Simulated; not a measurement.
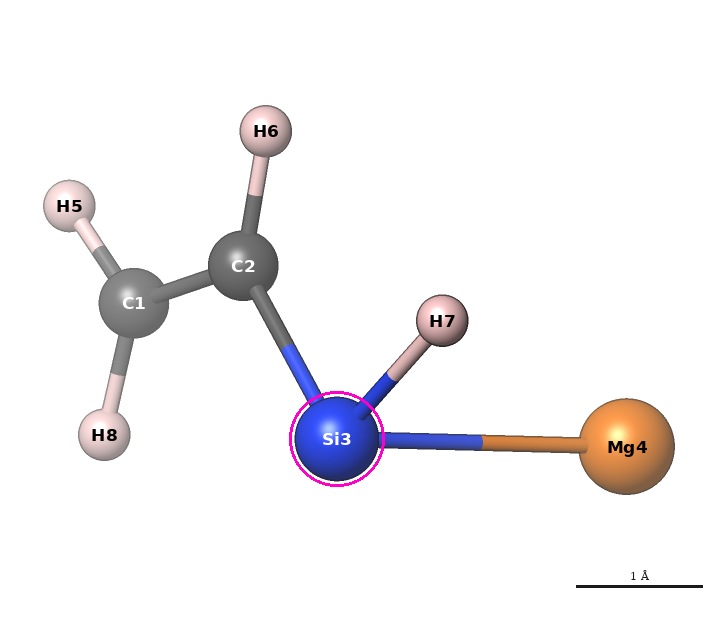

Orthographic view. Depth is shown by fading: the farther an atom, the more it takes the colour of the background. The computed structure is the end point of a PBE-D4/def2-SVP optimisation. No frequency run is at hand to confirm it as a minimum.

> Which atoms are bonded to the circled atom?

The circled atom is Si3; it is bonded to C2, Mg4, H7.

> Which atom is nearest the viewer?

H7, 2.1 Å in front of the mean position.

> Of C1 and C2, which is nearer the viewer?

C2; the bond to C1 points away from the viewer, so it looks shorter than its 1.36 Å.

> Which two atoms are farthest apart in space?

Mg4 and H5, 5.05 Å.

Time and hardware: the run behind this (8 atoms in its input) took 1.7 min of wall time on 2 threads of Intel Xeon at 2.5 GHz. The host was shared, and the program was a development build.
